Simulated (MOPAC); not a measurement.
**CH6CuN: property calculation**

The run: property calculation of CH6CuN (Cu(NH3)Me), SMILES [CH3][Cu]<-[NH3]. Method and program: PM6, closed shell (MOPAC 23.2.5).

The geometry was optimised with PM6.

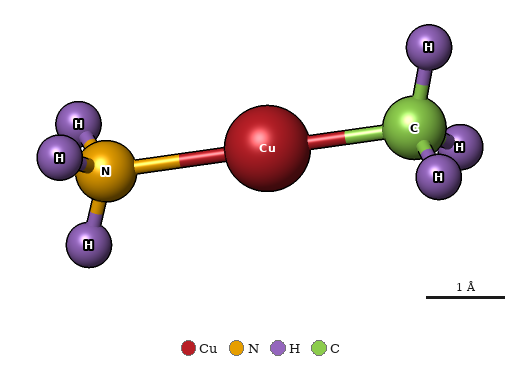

**Figure 1.** The structure as given in the input (ball-and-stick view, seen at a tilt). Sticks mark near contacts. Bond lengths as drawn: Cu–N 2.14 Å, C–Cu 1.95 Å, C–H 1.08 Å and H–N 1.02 Å.

### Input (mol.mop)
```
PM6 1SCF SUPER LOCALIZE MULLIK AUX(PRECISION=9) THREADS=1
Cu(NH3)Me

Cu 0.000000 1 0.000000 1 0.000000 1
N 2.135967 1 0.000000 1 0.000000 1
H 2.538939 1 0.935375 1 0.000000 1
H 2.537986 1 -0.467651 1 -0.810537 1
H 2.538793 1 -0.468233 1 0.809810 1
C -1.945602 1 -0.002162 1 -0.000799 1
H -2.320872 1 0.461717 1 0.904885 1
H -2.318682 1 -1.019234 1 -0.051768 1
H -2.320228 1 0.549623 1 -0.856014 1
```

Command:
```bash
mopac mol.mop
```

### Output
```
MOPAC v23.2.5
PM6 CALCULATION RESULTS

 *  PM6        - The PM6 Hamiltonian to be used
 *  1SCF       - DO 1 SCF AND THEN STOP
 *  THREADS=1  - MULTI-THREADING NOT USED
 *  AUX        - OUTPUT AUXILIARY INFORMATION
 *  SUPER      - PRINT SUPERDELOCALIZABILITIES
 *  LOCALIZE   - LOCALIZED ORBITALS TO BE PRINTED
 *  MULLIK     - THE MULLIKEN ANALYSIS TO BE PERFORMED
PM6 1SCF SUPER LOCALIZE MULLIK AUX(PRECISION=9) THREADS=1
 Cu(NH3)Me

   ATOM   CHEMICAL          X               Y               Z
  NUMBER   SYMBOL      (ANGSTROMS)     (ANGSTROMS)     (ANGSTROMS)

     1      Cu          0.00000000  *   0.00000000  *   0.00000000  *
     2       N          2.13596700  *   0.00000000  *   0.00000000  *
     3       H          2.53893900  *   0.93537500  *   0.00000000  *
     4       H          2.53798600  *  -0.46765100  *  -0.81053700  *
     5       H          2.53879300  *  -0.46823300  *   0.80981000  *
     6       C         -1.94560200  *  -0.00216200  *  -0.00079900  *
     7       H         -2.32087200  *   0.46171700  *   0.90488500  *
     8       H         -2.31868200  *  -1.01923400  *  -0.05176800  *
     9       H         -2.32022800  *   0.54962300  *  -0.85601400  *

          CARTESIAN COORDINATES

    NO.       ATOM           X           Y           Z

     1        Cu          0.0000      0.0000      0.0000
     2         N          2.1360      0.0000      0.0000
     3         H          2.5389      0.9354      0.0000
     4         H          2.5380     -0.4677     -0.8105
     5         H          2.5388     -0.4682      0.8098
     6         C         -1.9456     -0.0022     -0.0008
     7         H         -2.3209      0.4617      0.9049
     8         H         -2.3187     -1.0192     -0.0518
     9         H         -2.3202      0.5496     -0.8560

           Empirical Formula: C H6 N Cu  =     9 atoms

      MOLECULAR POINT GROUP   :   C3

      RHF CALCULATION, NO. OF DOUBLY OCCUPIED LEVELS = 13

 -------------------------------------------------------------------------------
 PM6 1SCF SUPER LOCALIZE MULLIK AUX(PRECISION=9) THREADS=1
 Cu(NH3)Me

     1SCF WAS SPECIFIED, SO BFGS WAS NOT USED
     SCF FIELD WAS ACHIEVED

                              PM6 CALCULATION

          FINAL HEAT OF FORMATION =         52.06014 KCAL/MOL =     217.81964 KJ/MOL

          COSMO AREA              =        100.28 SQUARE ANGSTROMS
          COSMO VOLUME            =         74.58 CUBIC ANGSTROMS

          IONIZATION POTENTIAL    =          7.587857 EV
          HOMO LUMO ENERGIES (EV) =         -7.588  2.842
          NO. OF FILLED LEVELS    =         13
          MOLECULAR WEIGHT        =         95.6111         POINT GROUP:  C3

          MOLECULAR DIMENSIONS (Angstroms)

            Atom       Atom       Distance
            H     9    H     5     5.23651
            H     3    H     8     3.20111
            H     7    H     4     2.87169

          SCF CALCULATIONS        =          1

          WALL-CLOCK TIME         =      0.008 SECONDS
          COMPUTATION TIME        =      0.008 SECONDS

   ATOM   CHEMICAL          X               Y               Z
  NUMBER   SYMBOL      (ANGSTROMS)     (ANGSTROMS)     (ANGSTROMS)

     1      Cu          0.00000000  *   0.00000000  *   0.00000000  *
     2       N          2.13596700  *   0.00000000  *   0.00000000  *
     3       H          2.53893900  *   0.93537500  *   0.00000000  *
     4       H          2.53798600  *  -0.46765100  *  -0.81053700  *
     5       H          2.53879300  *  -0.46823300  *   0.80981000  *
     6       C         -1.94560200  *  -0.00216200  *  -0.00079900  *
     7       H         -2.32087200  *   0.46171700  *   0.90488500  *
     8       H         -2.31868200  *  -1.01923400  *  -0.05176800  *
     9       H         -2.32022800  *   0.54962300  *  -0.85601400  *

                             CARTESIAN COORDINATES

   1   Cu        0.000000000     0.000000000     0.000000000
   2    N        2.135967000     0.000000000     0.000000000
   3    H        2.538939000     0.935375000     0.000000000
   4    H        2.537986000    -0.467651000    -0.810537000
   5    H        2.538793000    -0.468233000     0.809810000
   6    C       -1.945602000    -0.002162000    -0.000799000
   7    H       -2.320872000     0.461717000     0.904885000
   8    H       -2.318682000    -1.019234000    -0.051768000
   9    H       -2.320228000     0.549623000    -0.856014000

           Empirical Formula: C H6 N Cu  =     9 atoms

      MOLECULAR POINT GROUP   :   C3

                  EIGENVALUES
 -32.07858 -22.62067 -16.93766 -16.93683 -13.06275 -12.19235 -12.19208  -9.62818
  -9.38813  -9.38812  -9.24804  -9.24802  -7.58786   2.84196   5.26079   5.68616
   5.68657   7.59922   7.59935   8.58876 127.23786 127.23787 127.67984

           SUPERDELOCALIZABILITIES

 Mulliken electronegativity:        2.372946
 Parr & Pople absolute hardness:    5.214911
 Schuurmann MO shift alpha:        -2.372946

 Ehomo:                            -7.587857
 Elumo:                             2.841964

  a   n        Dn(r)        De(r)   q(r) - Z(r)

 Cu   1    -0.236130    -1.540898   -10.705011
  N   2    -0.013950    -1.133727    -7.904608
  C   6    -0.541941    -0.263571    -3.964184

 Total:    -0.792021    -2.938196

  a   n        piS(r)

 Cu   1    -0.081892
  N   2    -0.149901
  C   6    -0.196685

 Total:    -0.428479

  a   n       homo-1         homo         lumo       lumo+1

 Cu   1    92.418337    58.823687    16.711950    47.794804
  N   2     0.992527    31.439463     1.250795     3.390891
  C   6     0.301828     0.231873    29.213346    11.822133

              NET ATOMIC CHARGES AND DIPOLE CONTRIBUTIONS

  ATOM NO.   TYPE          CHARGE      No. of ELECS.   s-Pop       p-Pop       d-Pop
    1         Cu           0.294987       10.7050     0.80220     0.00058     9.90224
    2          N          -0.506539        5.5065     1.57555     3.93099
    3          H           0.193906        0.8061     0.80609
    4          H           0.193907        0.8061     0.80609
    5          H           0.193927        0.8061     0.80607
    6          C          -0.728824        4.7288     1.09816     3.63066
    7          H           0.119551        0.8804     0.88045
    8          H           0.119540        0.8805     0.88046
    9          H           0.119545        0.8805     0.88046
 DIPOLE           X         Y         Z       TOTAL
 POINT-CHG.     4.711     0.003     0.001     4.711
 HYBRID         0.771    -0.001    -0.001     0.771
 SUM            5.482     0.002    -0.000     5.482

          ATOMIC ORBITAL ELECTRON POPULATIONS

     Atom    s        px        py        pz      x^2-y^2     xz        z^2       yz        xy
    1 Cu   0.80220   0.00054   0.00002   0.00002   1.93027   1.99763   1.97674   1.99997   1.99763
    2  N   1.57555   1.57899   1.17599   1.17601
    3  H   0.80609
    4  H   0.80609
    5  H   0.80607
    6  C   1.09816   1.34844   1.14112   1.14110
    7  H   0.88045
    8  H   0.88046
    9  H   0.88046

          NUMBER OF ITERATIONS =   7
          LOCALIZATION VALUE =   9.543888911

 NUMBER OF CENTERS  LMO ENERGY     COMPOSITION OF ORBITALS
                                   (AS PERCENT OF THE LMO)

  1    1.9268        -20.53711   N  2 59.83   H  5 40.13
  2    1.9268        -20.53702   N  2 59.83   H  4 40.13
  3    1.9268        -20.53691   N  2 59.83   H  3 40.13
  4    1.0927        -16.15098   N  2 95.60   CU 1  3.45
  5    1.9737        -15.00359   C  6 55.98   H  9 43.97
  6    1.9737        -15.00347   C  6 55.98   H  8 43.97
  7    1.9737        -15.00327   C  6 55.98   H  7 43.97
  8    1.7957        -10.92569   C  6 67.48   CU 1 31.86
  9    1.0024         -9.48166   CU 1 99.88
 10    1.0024         -9.48159   CU 1 99.88
 11    1.0000         -9.38875   CU 1 100.0
 12    1.0000         -9.38873   CU 1 100.0
 13    1.0003         -9.07052   CU 1 100.0

                     LOCALIZED ORBITALS

    ROOT NO.    1           2           3           4           5           6

           -20.53711   -20.53702   -20.53691   -16.15098   -15.00359   -15.00347

  S Cu   1  -0.01540    -0.01532    -0.01541    -0.17854     0.01875     0.01876
 PX Cu   1  -0.00077    -0.00076    -0.00077    -0.01129    -0.00215    -0.00215
 PY Cu   1  -0.00055    -0.00055     0.00110    -0.00000     0.00094    -0.00174
 PZ Cu   1   0.00095    -0.00095     0.00000    -0.00000    -0.00146    -0.00009
 X2 Cu   1  -0.00366    -0.00364    -0.00358    -0.04304     0.00477     0.00485
 XZ Cu   1   0.00082    -0.00082    -0.00000    -0.00003     0.00077     0.00005
 Z2 Cu   1   0.00205     0.00204     0.00219     0.02485    -0.00280    -0.00268
 YZ Cu   1   0.00009    -0.00009    -0.00000     0.00000     0.00009    -0.00001
 XY Cu   1  -0.00048    -0.00048     0.00094    -0.00008    -0.00049     0.00092

  S  N   2   0.32688     0.32684     0.32686    -0.68206     0.00201     0.00201
 PX  N   2   0.31566     0.31509     0.31575     0.70054     0.00379     0.00379
 PY  N   2  -0.31331    -0.31298     0.62591    -0.00029     0.00020    -0.00038
 PZ  N   2   0.54190    -0.54243     0.00003    -0.00035    -0.00032    -0.00002

  S  H   3  -0.00850    -0.00848     0.63347    -0.00229    -0.00354    -0.00290

  S  H   4  -0.00849     0.63347    -0.00848    -0.00228    -0.00351    -0.00354

  S  H   5   0.63346    -0.00849    -0.00850    -0.00229    -0.00290    -0.00351

  S  C   6   0.00259     0.00257     0.00260     0.04874     0.37205     0.37203
 PX  C   6   0.00288     0.00284     0.00288     0.08457    -0.20317    -0.20224
 PY  C   6  -0.00016    -0.00016     0.00033     0.00010     0.33428    -0.61603
 PZ  C   6   0.00029    -0.00028     0.00000     0.00004    -0.51799    -0.03084

  S  H   7   0.00003     0.00044     0.00006     0.00196     0.00750     0.00751

  S  H   8   0.00006     0.00003     0.00045     0.00196     0.00751     0.66309

  S  H   9   0.00045     0.00006     0.00003     0.00196     0.66309     0.00751

    ROOT NO.    7           8           9          10          11          12

           -15.00327   -10.92569    -9.48166    -9.48159    -9.38875    -9.38873

  S Cu   1   0.01875     0.54367     0.00368    -0.00520    -0.00004    -0.00008
 PX Cu   1  -0.00215    -0.01113    -0.00002     0.00003     0.00000     0.00000
 PY Cu   1   0.00079    -0.00001     0.00133    -0.00128    -0.00021    -0.00001
 PZ Cu   1   0.00155    -0.00000     0.00128     0.00133     0.00001    -0.00021
 X2 Cu   1   0.00476     0.13120     0.03094    -0.01639     0.49196     0.07254
 XZ Cu   1  -0.00081     0.00009     0.68894     0.71537     0.00329    -0.11134
 Z2 Cu   1  -0.00282    -0.07575     0.08303    -0.06697     0.85151     0.12493
 YZ Cu   1  -0.00008    -0.00000     0.06789     0.08812    -0.14454     0.98322
 XY Cu   1  -0.00041     0.00023     0.71532    -0.68884    -0.10957    -0.00372

  S  N   2   0.00202    -0.04511     0.00002     0.00001    -0.00000    -0.00000
 PX  N   2   0.00379    -0.00869     0.00003     0.00001    -0.00000    -0.00000
 PY  N   2   0.00017     0.00000     0.00755    -0.00725     0.00001     0.00013
 PZ  N   2   0.00034     0.00001     0.00725     0.00755    -0.00013    -0.00000

  S  H   3  -0.00351     0.03799    -0.00845     0.00808    -0.00001    -0.00014

  S  H   4  -0.00291     0.03797     0.01119     0.00325    -0.00012     0.00007

  S  H   5  -0.00355     0.03799    -0.00281    -0.01135     0.00014     0.00008

  S  C   6   0.37205     0.36247    -0.00010     0.00014     0.00000     0.00000
 PX  C   6  -0.20356     0.73717     0.00007    -0.00008    -0.00000    -0.00000
 PY  C   6   0.28101     0.00089    -0.01342     0.01293     0.00001     0.00007
 PZ  C   6   0.54858     0.00032    -0.01294    -0.01342    -0.00007    -0.00000

  S  H   7   0.66308     0.00623     0.01797     0.00603     0.00006    -0.00003

  S  H   8   0.00751     0.00624    -0.01418     0.01232     0.00000     0.00007

  S  H   9   0.00750     0.00623    -0.00357    -0.01867    -0.00007    -0.00004

    ROOT NO.   13

            -9.07052

  S Cu   1  -0.26803
 PX Cu   1   0.00162
 PY Cu   1   0.00004
 PZ Cu   1  -0.00001
 X2 Cu   1   0.83513
 XZ Cu   1  -0.00380
 Z2 Cu   1  -0.47950
 YZ Cu   1  -0.00105
 XY Cu   1   0.02465

  S  N   2   0.00111
 PX  N   2   0.00105
 PY  N   2   0.00025
 PZ  N   2  -0.00006

  S  H   3  -0.00156

  S  H   4  -0.00120

  S  H   5  -0.00109

  S  C   6   0.00726
 PX  C   6  -0.00336
 PY  C   6  -0.00044
 PZ  C   6   0.00008

  S  H   7  -0.00534

  S  H   8  -0.00590

  S  H   9  -0.00515

          BONDING CONTRIBUTION OF EACH M.O.

  1.9182  1.9182  1.9182  0.2673  1.9693  1.9693  1.9693  1.6847  0.0072  0.0072
  0.0000  0.0000  0.0010 -1.9757 -1.9018 -1.9177 -1.9177 -1.9868 -1.9868 -1.9412
 -0.0000 -0.0000 -0.0022

           MULLIKEN POPULATION ANALYSIS

        MULLIKEN POPULATIONS AND CHARGES

      NO.  ATOM   POPULATION      CHARGE
        1   Cu    10.637690      0.362310
        2    N     5.674712     -0.674712
        3    H     0.756517      0.243483
        4    H     0.756518      0.243482
        5    H     0.756493      0.243507
        6    C     4.877179     -0.877179
        7    H     0.846958      0.153042
        8    H     0.846970      0.153030
        9    H     0.846963      0.153037

 *                    *
 * JOB ENDED NORMALLY *
 *                    *

 TOTAL JOB TIME:             0.02 SECONDS

 == MOPAC DONE ==
```

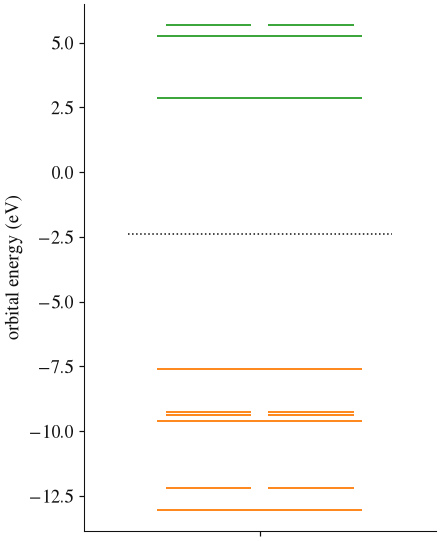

**Figure 2.** Orbital energies near the frontier; the dotted line parts filled from empty levels, and levels within 0.02 eV of each other stand side by side. Highest filled −7.59 eV, lowest empty 2.84 eV, 10.43 eV apart.

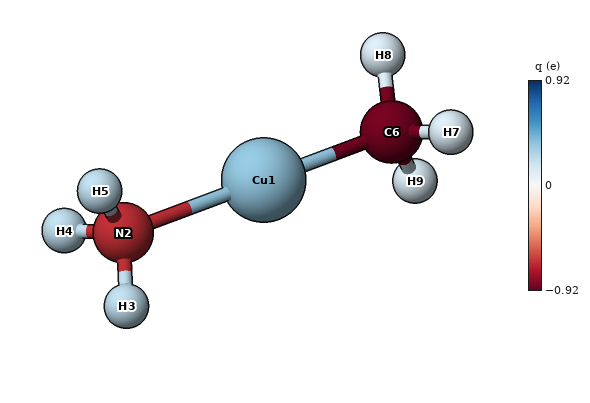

**Figure 3.** Mulliken charges, as the colour of each atom (ball-and-stick view, seen at a tilt; atoms are numbered from 1 in the order of the input). By element: Cu +0.36, N −0.67, H +0.15 to +0.24 and C −0.88 e.

### Summary

```json
{"quantity": "outcome", "value": "converged"}
{"quantity": "heat of formation", "value": "52.06 kcal/mol"}
{"quantity": "basis functions", "value": "23"}
{"quantity": "HOMO", "value": "−7.59 eV"}
{"quantity": "LUMO", "value": "2.84 eV"}
{"quantity": "dipole moment", "value": "5.48 D"}
{"quantity": "hardware", "value": "1 thread of Arm Neoverse V2, 128 GiB of memory available, shared host"}
{"quantity": "peak memory", "value": "0.072 GiB"}
```

### Notes

MOPAC's energies along a path are heats of formation.
